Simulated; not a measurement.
# How the conductance of Rh/LiH/Pt changes with thickness, part 3 of 6

How fast does the current through Rh/LiH/Pt fall with each added layer? The lower electrode is Rh fcc(001), the upper one Pt fcc(001); the barrier is LiH rock salt(001) (non-polar). In the first transport cell, after relaxation, the nearest pair of electrode and barrier is Rh–Li at 2.94 Å, along the normal, at the lower face and Pt–Li at 2.93 Å, along the normal, at the upper one. All share a net of side 2.772 Å, which strains the lower electrode by +2.4 %, the upper one by -1.2 % and the barrier by -2.2 %, against typed lattice constants near PBE's. The first steps treat the bulk electrodes alone.

PBE DFT, plane waves, PAW files (the session's first sound run).

So far: The structure; The strained electrode, electrode Rh fcc(001); Layer spacing of the electrode, electrode Pt fcc(001).

## Step 4: Relaxing the interfaces

System of this step: Rh/LiH/Pt. The cell holds 16 atoms: 4 Rh, 4 H, 4 Li and 4 Pt. Cell: a = 2.772 Å, b = 2.772 Å, c = 39.207 Å, α = 90.0°, β = 90.0°, γ = 90.0°. Vacuum lies along c.

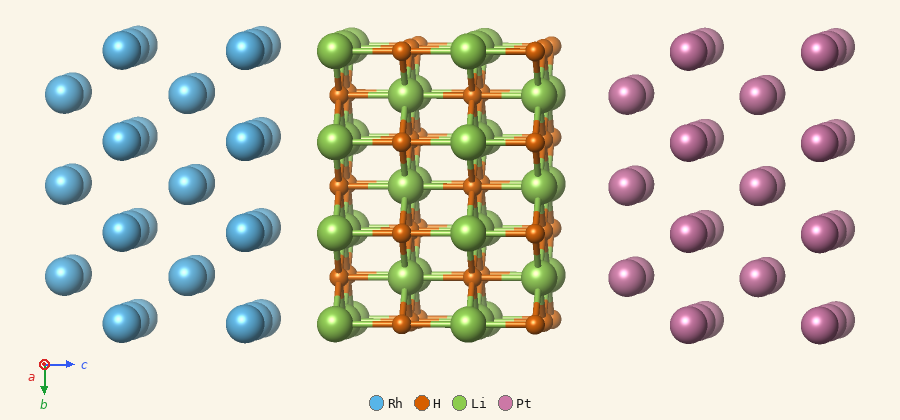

The cell of this step (rhodium blue, hydrogen orange, lithium green, platinum pink). 2×3×1 cells are drawn. Some periodic images of atoms are drawn too.

The starting distances are typed guesses, too rough for a quantity that is exponential in distance. A short slab in vacuum serves: only the barrier and the layers next to it are taken over, and later cells can add or drop layers in the barrier's middle. The dipole correction removes the field that unlike faces would set up across the vacuum.

input.yaml

```yaml
crystal:
  lattice:
    - [2.772, 0.0, 0.0]
    - [0.0, 2.772, 0.0]
    - [0.0, 0.0, 39.2068700161]
  atoms:
    - { symbol: Rh, position: [0.5, 0.5, 0.2040458725] }
    - { symbol: Rh, position: [0.0, 0.0, 0.2520841372] }
    - { symbol: Rh, position: [0.5, 0.5, 0.300122402] }
    - { symbol: Rh, position: [0.0, 0.0, 0.3481606667] }
    - { symbol: H, position: [0.5, 0.5, 0.4183014354] }
    - { symbol: Li, position: [0.0, 0.0, 0.4183014354] }
    - { symbol: H, position: [0.0, 0.0, 0.4702420775] }
    - { symbol: Li, position: [0.5, 0.5, 0.4702420775] }
    - { symbol: H, position: [0.5, 0.5, 0.5221827195] }
    - { symbol: Li, position: [0.0, 0.0, 0.5221827195] }
    - { symbol: H, position: [0.0, 0.0, 0.5741233616] }
    - { symbol: Li, position: [0.5, 0.5, 0.5741233616] }
    - { symbol: Pt, position: [0.5, 0.5, 0.6427337862] }
    - { symbol: Pt, position: [0.0, 0.0, 0.6938072333] }
    - { symbol: Pt, position: [0.5, 0.5, 0.7448806804] }
    - { symbol: Pt, position: [0.0, 0.0, 0.7959541275] }
kpoints:
  mp_grid: { grid: [8, 8, 1] }
scf:
  occupations: { method: fermi_dirac, width: 0.1 }
  max_iter: 150
hamiltonian:
  xc: pbe
efield:
  axis: 3
  dipole_correction: true
relax:
  f_tol: 0.04
  max_steps: 60
output:
  forces: true
```

Launch:

```bash
> dft run input.yaml --threads 4 --pin off --max-ram 12288MiB --backend cpu --events-out ev --progress --plain --runs-dir out
```

Numbers of over 12 decimals in the logs are rounded to 6 here.

What it wrote:

```text
[...]
Crystal: 16 atoms, lattice volume = 301.265 Å³
Basis set: ecut = 420 eV, 5999 PW (Γ), exchange–correlation on 40×40×540 points (8 copies of the dense FFT grid, shifted against one another)
Bands: 94, of which v1, the nominal top of the filled ones, is band 78 counted from 1 (77 counted from 0)
Symmetry: 8 space group operations
[...]
k-points: 15 of 64
[...]
SCF iter   1: F=—  HF=-76585.235833 eV  |F-HF|=—  |Δ(HF+E_count)|=         —  Δρ=1.43e-2  dr2=2.67e1  ethr=1.77e-3  p=-0.033 e·Å  D=-1.99e-2 V/Å  ΔV_dip=0.78 eV  dr2_dipole=2.68e1  V_vac-E_F(+/−)=5.38/4.61 eV  ⟨swp⟩=7.0  Hψ=5595  notcnv=0  defer=22
efield: sawtooth ramp at fractional position 0.9500 (placed from the atoms, in the widest stretch of the axis that holds none; the zero of the levels goes with the place), width 0.1000; the density the first Hamiltonian is built on has a dipole p = -0.033 e·Å; the dipole correction subtracts the counter field D = -1.99e-2 V/Å, which shifts the + side's vacuum level by +0.78 eV against the − side's; the planar-averaged density in the ramp window peaks in size at 8.3e-5 e/Å³
[...]
SCF iter   2: F=—  HF=-76585.058498 eV  |F-HF|=—  |Δ(HF+E_count)|=   1.77e-1  Δρ=7.98e-3  dr2=2.71e0  ethr=1.77e-3  p=-0.027 e·Å  D=-1.60e-2 V/Å  ΔV_dip=0.63 eV  dr2_dipole=1.01e-2  V_vac-E_F(+/−)=5.63/5.00 eV  ⟨swp⟩=2.3  Hψ=1782  notcnv=0  defer=46
[...]
SCF iter   7: F=-76584.988845 eV  HF=-76584.988870 eV  |F-HF|=2.51e-5  |Δ(HF+E_count)|=   3.81e-6  Δρ=5.63e-5  dr2=2.73e-5  ethr=2.56e-8  p=-0.024 e·Å  D=-1.46e-2 V/Å  ΔV_dip=0.57 eV  dr2_dipole=2.96e-6  V_vac-E_F(+/−)=5.63/5.06 eV  ⟨swp⟩=4.0  Hψ=5605  notcnv=0
SCF 1 converged in 7 iterations: F = -76584.988845 eV  dr2 = 2.73e-5
[...]
relax step   1: F+E_penalty+E_count = -76584.98884508 eV  Δ(F+E_penalty+E_count) = +0.000e0 eV  max|allowed force component| = 7.102e-1 eV/Å  Δτ_max = 0.0000 Å  (7 SCF iters, dr2 threshold 4.00e-5 eV, accepted)
[...]
SCF iter   1: F=—  HF=-76585.196266 eV  |F-HF|=—  |Δ(HF+E_count)|=         —  Δρ=1.68e-2  dr2=2.16e0  ethr=1.40e-3  p=-0.024 e·Å  D=-1.46e-2 V/Å  ΔV_dip=0.57 eV  dr2_dipole=3.39e-1  V_vac-E_F(+/−)=5.55/4.97 eV  ⟨swp⟩=1.1  Hψ=5383  notcnv=0  defer=54
efield: sawtooth ramp at fractional position 0.9500 (handed on by an earlier solve), width 0.1000; the density the first Hamiltonian is built on has a dipole p = -0.024 e·Å; the dipole correction subtracts the counter field D = -1.46e-2 V/Å, which shifts the + side's vacuum level by +0.57 eV against the − side's; the planar-averaged density in the ramp window peaks in size at 8.3e-6 e/Å³
[...]
SCF iter   2: F=—  HF=-76585.103137 eV  |F-HF|=—  |Δ(HF+E_count)|=   9.31e-2  Δρ=7.70e-3  dr2=7.52e-1  ethr=1.39e-3  p=-0.022 e·Å  D=-1.34e-2 V/Å  ΔV_dip=0.52 eV  dr2_dipole=1.19e-1  V_vac-E_F(+/−)=5.63/5.11 eV  ⟨swp⟩=2.3  Hψ=1934  notcnv=0  defer=52
[...]
SCF iter   8: F=-76585.060798 eV  HF=-76585.060802 eV  |F-HF|=3.97e-6  |Δ(HF+E_count)|=   1.79e-8  Δρ=2.42e-5  dr2=5.70e-6  ethr=2.02e-8  p=-0.022 e·Å  D=-1.33e-2 V/Å  ΔV_dip=0.52 eV  dr2_dipole=9.32e-8  V_vac-E_F(+/−)=5.61/5.09 eV  ⟨swp⟩=4.0  Hψ=3959  notcnv=0
SCF 2 converged in 8 iterations: F = -76585.060798 eV  dr2 = 5.70e-6
relax step   2: F+E_penalty+E_count = -76585.06079844 eV  Δ(F+E_penalty+E_count) = -7.195e-2 eV  max|allowed force component| = 4.617e-1 eV/Å  Δτ_max = 0.1941 Å  (8 SCF iters, dr2 threshold 3.15e-5 eV, accepted)
[...]
SCF iter   1: F=—  HF=-76585.143290 eV  |F-HF|=—  |Δ(HF+E_count)|=         —  Δρ=8.91e-3  dr2=1.32e0  ethr=7.77e-4  p=-0.022 e·Å  D=-1.33e-2 V/Å  ΔV_dip=0.52 eV  dr2_dipole=3.26e-1  V_vac-E_F(+/−)=5.63/5.11 eV  ⟨swp⟩=1.2  Hψ=4677  notcnv=0  defer=47
[...]
eigensolver tolerance schedule calibrated: the retry pair's looser diagonalisation under-reported the residual by θ = 0.08 (0.14/decade); ethr = c·dr2/N_el runs at the constant in force after the calibration composes with the one it found (an armed cap, an earlier calibration), c = 5.3e-2
[...]
SCF iter   2: F=—  HF=-76585.128205 eV  |F-HF|=—  |Δ(HF+E_count)|=   1.51e-2  Δρ=4.06e-3  dr2=1.42e-1  ethr=4.48e-4  p=-0.019 e·Å  D=-1.16e-2 V/Å  ΔV_dip=0.46 eV  dr2_dipole=1.60e-2  V_vac-E_F(+/−)=5.51/5.06 eV  ⟨swp⟩=2.0  Hψ=1926  notcnv=0  defer=47
[...]
SCF iter   8: F=-76585.113659 eV  HF=-76585.113662 eV  |F-HF|=2.79e-6  |Δ(HF+E_count)|=   7.58e-8  Δρ=2.06e-5  dr2=3.76e-6  ethr=4.52e-9  p=-0.023 e·Å  D=-1.37e-2 V/Å  ΔV_dip=0.54 eV  dr2_dipole=9.31e-9  V_vac-E_F(+/−)=5.62/5.08 eV  ⟨swp⟩=4.0  Hψ=4447  notcnv=0
SCF 3 converged in 8 iterations: F = -76585.113659 eV  dr2 = 3.76e-6
relax step   3: F+E_penalty+E_count = -76585.11365877 eV  Δ(F+E_penalty+E_count) = -5.286e-2 eV  max|allowed force component| = 6.651e-2 eV/Å  Δτ_max = 0.1091 Å  (8 SCF iters, dr2 threshold 1.33e-5 eV, accepted)
SCF iter   1: F=—  HF=-76585.122462 eV  |F-HF|=—  |Δ(HF+E_count)|=         —  Δρ=4.24e-3  dr2=2.10e-1  ethr=1.96e-3  p=-0.023 e·Å  D=-1.37e-2 V/Å  ΔV_dip=0.54 eV  dr2_dipole=7.83e-3  V_vac-E_F(+/−)=5.62/5.09 eV  ⟨swp⟩=3.9  Hψ=2883  notcnv=0  defer=45
[...]
SCF iter  10: F=-76585.115583 eV  HF=-76585.115583 eV  |F-HF|=2.27e-8  |Δ(HF+E_count)|=   1.50e-8  Δρ=1.95e-6  dr2=3.31e-8  ethr=6.41e-11  p=-0.023 e·Å  D=-1.38e-2 V/Å  ΔV_dip=0.54 eV  dr2_dipole=1.54e-9  V_vac-E_F(+/−)=5.62/5.08 eV  ⟨swp⟩=3.8  Hψ=3806  notcnv=0
SCF 4 converged in 10 iterations: F = -76585.115583 eV  dr2 = 3.31e-8
relax step   4: F+E_penalty+E_count = -76585.11558289 eV  Δ(F+E_penalty+E_count) = -1.924e-3 eV  max|allowed force component| = 2.736e-2 eV/Å  Δτ_max = 0.0452 Å  (10 SCF iters, accepted)
SCF converged after 10 iterations
Free energy (F): -76585.115583 eV
[...]
Internal energy: -76584.608379 eV  (E = F + TS)
E sigma→0 (E₀):  -76584.861981 eV
Entropy (-TS):   -0.507204 eV (-31.700 meV/atom)
Fermi energy:    6.779061 eV
Dipole field:    D = -0.013764 V/Å  (p = -0.022916 e·Å, saw-weighted, corrected)
Work function:   Φ+ = 5.6224 eV   Φ− = 5.0828 eV
Levels:          The Fermi level and band energies are counted from a zero that moves with the ramp; work functions are not
[...]
--- Forces (eV/Å), atoms counted from 1 ---
  atom   1  Rh    -0.00000000     0.00000000     0.01425668
  atom   2  Rh     0.00000000     0.00000000    -0.01067419
  atom   3  Rh    -0.00000000     0.00000000     0.00502915
  atom   4  Rh     0.00000000     0.00000000    -0.01451648
  atom   5  H     -0.00000000     0.00000000    -0.01604308
  atom   6  Li    -0.00000000     0.00000000     0.00855475
  atom   7  H      0.00000000     0.00000000     0.00344294
  atom   8  Li     0.00000000     0.00000000    -0.00230921
  atom   9  H      0.00000000     0.00000000    -0.02735268
  atom  10  Li     0.00000000     0.00000000     0.02009625
  atom  11  H     -0.00000000     0.00000000     0.00206507
  atom  12  Li     0.00000000     0.00000000     0.01052336
  atom  13  Pt     0.00000000     0.00000000     0.00625981
  atom  14  Pt    -0.00000000     0.00000000    -0.00096265
  atom  15  Pt    -0.00000000     0.00000000     0.00527475
  atom  16  Pt     0.00000000     0.00000000    -0.00360186
  max |Σ_I F_I| component: 4.26e-5 eV/Å
--- Relaxed structure (4 steps of the walk, 4 accepted, 0 SCFs on fresh bases) ---
  F+E_penalty+E_count = -76585.11558289 eV   max|allowed force component| = 2.736e-2 eV/Å
  atoms:
    - { symbol: Rh, position: [0.5, 0.5, 0.204014] }
    - { symbol: Rh, position: [0, 0.0, 0.249606] }
    - { symbol: Rh, position: [0.5, 0.5, 0.298402] }
    - { symbol: Rh, position: [0, 0.0, 0.344052] }
    - { symbol: H, position: [0.5, 0.5, 0.419083] }
    - { symbol: Li, position: [0, 0.0, 0.419027] }
    - { symbol: H, position: [0, 0.0, 0.469199] }
    - { symbol: Li, position: [0.5, 0.5, 0.470041] }
    - { symbol: H, position: [0.5, 0.5, 0.520193] }
    - { symbol: Li, position: [0, 0.0, 0.521138] }
    - { symbol: H, position: [0, 0.0, 0.570095] }
    - { symbol: Li, position: [0.5, 0.5, 0.573112] }
    - { symbol: Pt, position: [0.5, 0.5, 0.647819] }
    - { symbol: Pt, position: [0, 0.0, 0.697944] }
    - { symbol: Pt, position: [0.5, 0.5, 0.748914] }
    - { symbol: Pt, position: [0, 0.0, 0.798850] }
```

It took 37 s on 4 threads of Arm Neoverse V1, shared host; peak memory 1 GiB.

The steps of the relaxation:

```
step  energy less that of the first step (eV)  largest force component (eV/Å)
   1                                   0.0000                          0.7102
   2                                  -0.0720                          0.4617
   3                                  -0.1248                          0.0665
   4                                  -0.1267                          0.0274
```

Forces are held to the 8 operations that the run works with; a distortion that breaks them can't arise in this run.

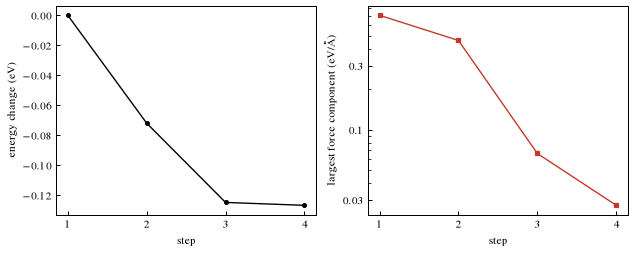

Energy and largest force along the relaxation.

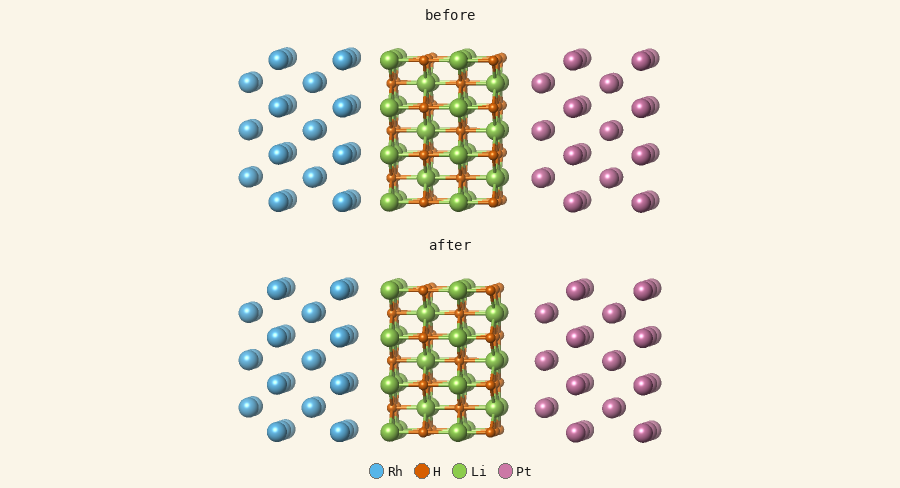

Before and after, at one scale.

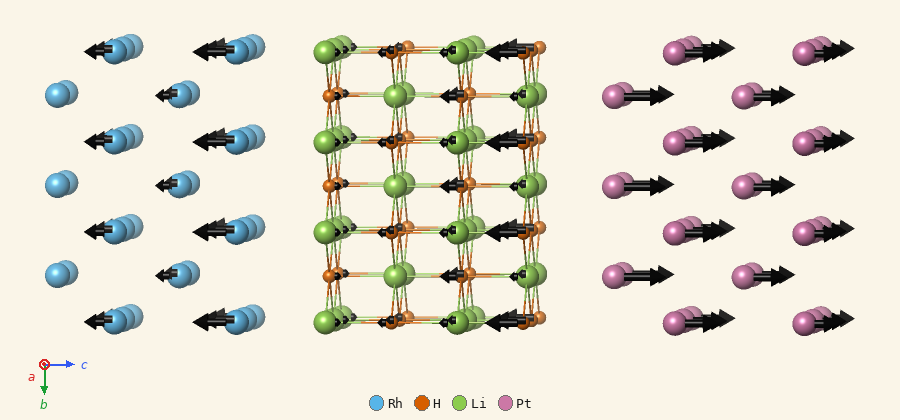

Displacements in the relaxation, exaggerated; the longest in the cell stands for 0.20 Å. 2×3×1 cells are drawn. Some periodic images of atoms are drawn too.

The atoms that moved most (Å):

```
atom     dx     dy      dz  length
Pt13  0.000  0.000   0.199   0.199
Pt14  0.000  0.000   0.162   0.162
 Rh4  0.000  0.000  -0.161   0.161
Pt15  0.000  0.000   0.158   0.158
 H11  0.000  0.000  -0.158   0.158
Pt16  0.000  0.000   0.114   0.114
 Rh2  0.000  0.000  -0.097   0.097
  H9  0.000  0.000  -0.078   0.078
```

Final coordinates:

```cif
data_structure
_symmetry_space_group_name_H-M 'P 1'
_symmetry_Int_Tables_number 1
_cell_length_a 2.7720
_cell_length_b 2.7720
_cell_length_c 39.2069
_cell_angle_alpha 90.000
_cell_angle_beta 90.000
_cell_angle_gamma 90.000
_cell_volume 301.26
loop_
_atom_site_label
_atom_site_type_symbol
_atom_site_fract_x
_atom_site_fract_y
_atom_site_fract_z
_atom_site_occupancy
Rh1 Rh 0.50000 0.50000 0.20401 1
Rh2 Rh 0.00000 0.00000 0.24961 1
Rh3 Rh 0.50000 0.50000 0.29840 1
Rh4 Rh 0.00000 0.00000 0.34405 1
H5 H 0.50000 0.50000 0.41908 1
Li6 Li 0.00000 0.00000 0.41903 1
H7 H 0.00000 0.00000 0.46920 1
Li8 Li 0.50000 0.50000 0.47004 1
H9 H 0.50000 0.50000 0.52019 1
Li10 Li 0.00000 0.00000 0.52114 1
H11 H 0.00000 0.00000 0.57009 1
Li12 Li 0.50000 0.50000 0.57311 1
Pt13 Pt 0.50000 0.50000 0.64782 1
Pt14 Pt 0.00000 0.00000 0.69794 1
Pt15 Pt 0.50000 0.50000 0.74891 1
Pt16 Pt 0.00000 0.00000 0.79885 1
```

Numbers from this step:

```
free energy               : -76585.1156 eV
Fermi energy              : 6.779 eV
work function, upper face : 5.622 eV
work function, lower face : 5.083 eV
dipole moment             : -0.02292 e·Å
dipole field              : -0.01376 V/Å
```

The largest force component on a free atom ends at 0.027 eV/Å. The work functions of the outer faces are 5.08 and 5.62 eV.

(Continued in part 4 of 6.)

[Logs are printed without paths, hosts, clocks, repeated set-up lines and the standing remarks that a program may print on its own settings, such as how far it seeks lower states.]

[Hosts, paths, dates, database ids (printed as entryN), source tags and the programs' standing remarks are cut or masked in the printed files.]
